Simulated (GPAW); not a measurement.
**SiO (SMILES O=[Si]): a chain of runs**

We compute a geometry optimisation (vdW-DF2/sz(dzp)), then the harmonic vibrations (vdW-DF2/sz(dzp)) of SiO. Input form: an ASE script.

Program for the calculation: GPAW 26.7.0.

12 further runs of the same task are left out: 4 that didn't finish, 8 set aside as unsound or not needed.

## 1. The structure to begin with

SiO: 2 atoms, total charge 0, spin state singlet. SMILES: `O=[Si]`. All atoms were displaced at random from a relaxed shape. The run starts from this shape.

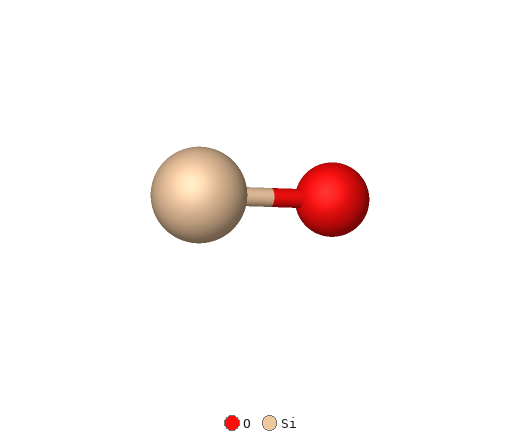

The structure, seen from a chosen angle (oxygen red, silicon light orange).

## 2. A geometry optimisation at vdW-DF2/sz(dzp) (scalar-relativistic datasets) (run 1)

Contents of gs.py:

```python
from ase.io import write
from ase.io.zmatrix import parse_zmatrix
from ase.optimize.sciopt import SciPyFminCG
from gpaw import GPAW

# Geometry
molecule = parse_zmatrix("""
O
Si 1 1.533747
""")
molecule.center(vacuum=5.0)

# Calculator
calculator = GPAW(mode='lcao',
                  basis='sz(dzp)',
                  h=0.18,
                  xc={'name': 'vdW-DF2', 'backend': 'libvdwxc'},
                  maxiter=150,
                  symmetry='off',
                  txt='-')
molecule.calc = calculator

opt = SciPyFminCG(molecule, trajectory='gs.traj')
converged = opt.run(fmax=0.03, steps=40)
print('Converged:', converged)
print(f'Final energy            {molecule.get_potential_energy():.5f} eV')
print(f'r(Si1-O0)               {molecule.get_distance(1, 0):.4f} Ang')
write('relaxed.xyz', molecule)
```

Run with:

```
$ OMP_NUM_THREADS=1 python gs.py
```

The log of the run:

```text
[...]
Number of symmetries: 1
[...]
  Number of IBZ points: 1
[...]
basis functions: 8
Spin-components: 1 (collinear spins)
Bands:           8
[...]
  Valence electrons: 10.0
[...]
  Grid points: [64 56 56]
  Charge: 0.0  # |e|
[...]
    cutoffs:
[...]
occupation numbers:
  # Zero width
[...]
xc functional:
  name: vdW-DF2 with libvdwxc
[...]
|iter     |     time |      energy | eigst |  dens |
[...]
|iter:   1| 00:00:05 |  -50.246321 |      c|       |
[...]
Converged in 10 steps
[...]
dipole moment: (0.407962, 0.000000, 0.000000)  # |e|*Ang
Fermi level: -4.855
[...]
Converged in 9 steps
[...]
Converged in 8 steps
[...]
|iter:   6| 00:00:59 |  -47.150400c|      c| -4.08c|
Converged in 6 steps
[...]
Energy contributions relative to reference atoms: (reference = -9927.196551)
Energy contributions:
  Kinetic:          19.607772
  Coulomb:         -18.853974
  Zero:              0.212202
  External:          0.000000
  Xc:              -48.116400
  Entropy:           0.000000
  Spinorbit:         0.000000
  ----------------------------
  Free energy:     -47.150400
  Extrapolated:    -47.150400
dipole moment: (0.433425, 0.000000, 0.000000)  # |e|*Ang
Fermi level: -5.036
Eigenvalues  # (at kpt = [0.000, 0.000, 0.000])
| band index |      eig [eV] | occ [0-2] |
|------------|---------------|-----------|
|          0 |       -23.462 |     2.000 |
|          1 |       -10.979 |     2.000 |
|          2 |        -7.801 |     2.000 |
|          3 |        -7.801 |     2.000 |
|          4 |        -6.959 |     2.000 |
|          5 |        -3.113 |     0.000 |
|          6 |        -3.113 |     0.000 |
|          7 |         1.823 |     0.000 |
Gap: 3.846 eV
Transition (v -> c):
[...]
Forces  # eV/Ang
|       x |        y |        z |
|---------|----------|----------|
| 0.00618 |  0.00000 | -0.00000 |  # O    0
| 0.00853 | -0.00000 | -0.00000 |  # Si   1
Force computation time: 0.036  # s
SciPyFminCG:    1 hh:mm:ss      -47.150400        0.008535
Converged: True
Final energy            -47.15040 eV
r(Si1-O0)               1.6491 Ang
```

It took 59 s on 1 thread of Intel Xeon 6975P-C (Granite Rapids), shared host; peak memory 1.1 GiB.

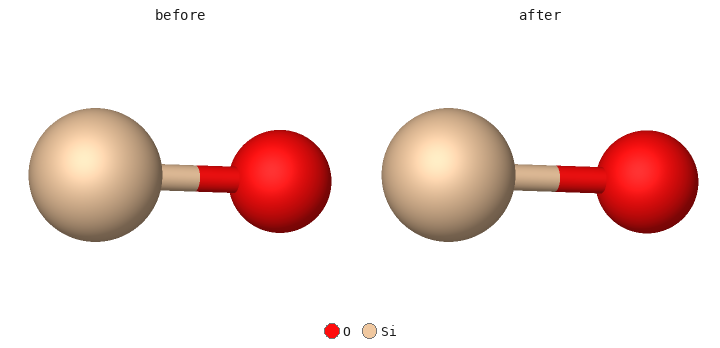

Before and after, at one scale.

After the run. Bond lengths: O1–Si2 1.649 Å.

## 3. The harmonic vibrations at vdW-DF2/sz(dzp) (scalar-relativistic datasets, shape linear) (run 2)

Contents of relaxed.xyz:

```xyz
2
Lattice="11.533747 0.0 0.0 0.0 10.0 0.0 0.0 0.0 10.0" Properties=species:S:1:pos:R:3:magmoms:R:1:forces:R:3 free_energy=-47.15039974685552 energy=-47.15039974685552 dipole="0.4334247596484361 7.520060457918606e-15 1.203209673266977e-13" magmom=0.0 pbc="F F F"
O        4.94238276       5.00000000       5.00000000       0.00000000       0.00618062       0.00000000      -0.00000000
Si       6.59146240       5.00000000       5.00000000       0.00000000       0.00853496      -0.00000000      -0.00000000
```

Contents of calc.py:

```python
from ase.io import read
from ase.thermochemistry import IdealGasThermo
from ase.vibrations import Infrared
from gpaw import GPAW

# Geometry
atoms = read("relaxed.xyz")

# Ground state
calculator = GPAW(mode="lcao",
                  basis="sz(dzp)",
                  h=0.18,
                  xc={"name": "vdW-DF2", "backend": "libvdwxc"},
                  convergence={"density": 1e-05},
                  maxiter=150,
                  symmetry="off",
                  txt="run.txt")
atoms.calc = calculator

energy = atoms.get_potential_energy()
vib = Infrared(atoms, delta=0.01)
vib.run()
vib.summary()
freqs = vib.get_frequencies()
zpe = vib.get_zero_point_energy()
intensities = vib.intensities

thermo = IdealGasThermo(vib_energies=vib.get_energies(), potentialenergy=energy, atoms=atoms, geometry="linear",
                        symmetrynumber=1, spin=0.0, ignore_imag_modes=True)
H = thermo.get_enthalpy(400.0, verbose=False)
S = thermo.get_entropy(400.0, 1000.0, verbose=False)
G = thermo.get_gibbs_energy(temperature=400.0, pressure=1000.0)
```

Run with:

```
$ OMP_NUM_THREADS=1 python calc.py
```

The log of the run:

```text
-------------------------------------
 Mode    Frequency        Intensity
  #    meV     cm^-1   (D/Å)^2 amu^-1
-------------------------------------
  0    5.9      47.9      0.0584
  1    5.9      47.9      0.0583
  2   10.2      81.9      0.0000
  3   21.1     170.5      0.0982
  4   21.2     170.6      0.0983
  5  115.3     929.7      0.1540
-------------------------------------
Zero-point energy: 0.090 eV
Static dipole moment: 2.082 D
Maximum force on atom in `equilibrium`: 0.0074 eV/Å

Enthalpy components at T = 400.00 K:
===============================
Enthalpy components at T = 400.00 K:
===============================
E_pot                -47.150 eV
E_ZPE                  0.058 eV
Cv_trans (0->T)        0.052 eV
Cv_rot (0->T)          0.034 eV
Cv_vib (0->T)          0.004 eV
-------------------------------
U                    -47.002 eV
===============================
(C_v -> C_p)           0.034 eV
-------------------------------
H                    -46.968 eV
===============================

Entropy components at T = 400.00 K and P = 1000.0 Pa:
=================================================
{"":15s}{"S":13s}     {"T*S:13s}
S_trans (1 bar)    0.0016809 eV/K        0.672 eV
S_rot              0.0006140 eV/K        0.246 eV
S_elec             0.0000000 eV/K        0.000 eV
S_vib              0.0000136 eV/K        0.005 eV
S (1 bar -> P)     0.0003968 eV/K        0.159 eV
-------------------------------------------------
S                  0.0027054 eV/K        1.082 eV
=================================================

Free energy components at T = 400.00 K and P = 1000.0 Pa:
=======================
    H        -46.968 eV
 -T*S         -1.082 eV
-----------------------
    G        -48.050 eV
=======================
```

run.txt (excerpt; [...] marks lines left out):

```text
[...]
Converged in 8 steps
[...]
dipole moment: (0.433458, 0.000000, -0.002639)  # |e|*Ang
[...]
Converged in 8 steps
[...]
Energy contributions relative to reference atoms: (reference = -9927.196551)
Energy contributions:
  Kinetic:          19.610353
  Coulomb:         -18.857368
  Zero:              0.213010
  External:          0.000000
  Xc:              -48.116380
  Entropy:           0.000000
  Spinorbit:         0.000000
  ----------------------------
  Free energy:     -47.150384
  Extrapolated:    -47.150384
dipole moment: (0.433459, 0.000000, 0.002637)  # |e|*Ang
Fermi level: -5.036
Eigenvalues  # (at kpt = [0.000, 0.000, 0.000])
| band index |      eig [eV] | occ [0-2] |
|------------|---------------|-----------|
|          0 |       -23.462 |     2.000 |
|          1 |       -10.979 |     2.000 |
|          2 |        -7.801 |     2.000 |
[... 4 lines of this table left out ...]
|          7 |         1.823 |     0.000 |
Gap: 3.846 eV
Transition (v -> c):
[...]
Forces  # eV/Ang
|       x |        y |        z |
|---------|----------|----------|
| 0.00693 | -0.00000 |  0.00003 |  # O    0
| 0.00667 | -0.00000 | -0.00238 |  # Si   1
Force computation time: 0.060  # s
timing:  # [seconds]
  Total:  199.824  # ━━━━━━━━━━━━━━━━━━━━━━━━━━━━━━━━━━━━━━━━━━━━━━━━━━━━━━━━
  Init:     6.091  # ━╸
  SCF:    172.540  # ━━━━━━━━━━━━━━━━━━━━━━━━━━━━━━━━━━━━━━━━━━━━━━━━╸
  Forces:   0.508  #
  Move:    20.461  # ━━━━━╸
```

It took 3.3 min on 1 thread of Intel Xeon 6975P-C (Granite Rapids), shared host; peak memory 1.1 GiB.

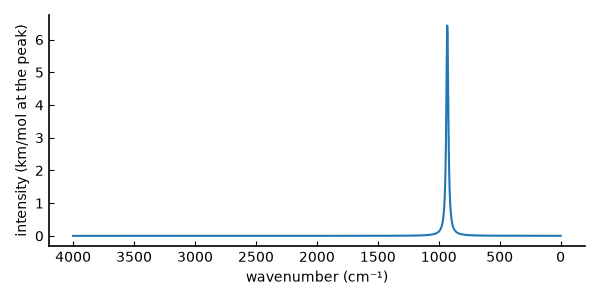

Harmonic infrared spectrum, unscaled, lines broadened by 10 cm⁻¹.

## 4. Results

```
                                                                                  quantity             value
            run 1, vdW-DF2/sz(dzp): energy as printed (from the program's reference atoms)       -47.1504 eV
                                                     run 1, vdW-DF2/sz(dzp): dipole moment            2.08 D
                                                       run 1, vdW-DF2/sz(dzp): HOMO energy          -6.96 eV
                                                       run 1, vdW-DF2/sz(dzp): LUMO energy          -3.11 eV
                                                     run 1, vdW-DF2/sz(dzp): HOMO–LUMO gap           3.85 eV
                                                       run 1, vdW-DF2/sz(dzp): bond length           1.649 Å
                                               run 2, vdW-DF2/sz(dzp): harmonic wavenumber          930 cm⁻¹
                                                 run 2, vdW-DF2/sz(dzp): zero-point energy        5.6 kJ/mol
run 2, vdW-DF2/sz(dzp): ideal-gas entropy at 400 K and 1000 Pa (symmetry number 1 as used)  62.4 cal/(mol K)
```

**Reading.** The optimisation (run 1, vdW-DF2/sz(dzp)) took 1 steps and changed the energy by -0.260 eV. The one mode (run 2, vdW-DF2/sz(dzp)) is real, so the shape is a minimum at this level.
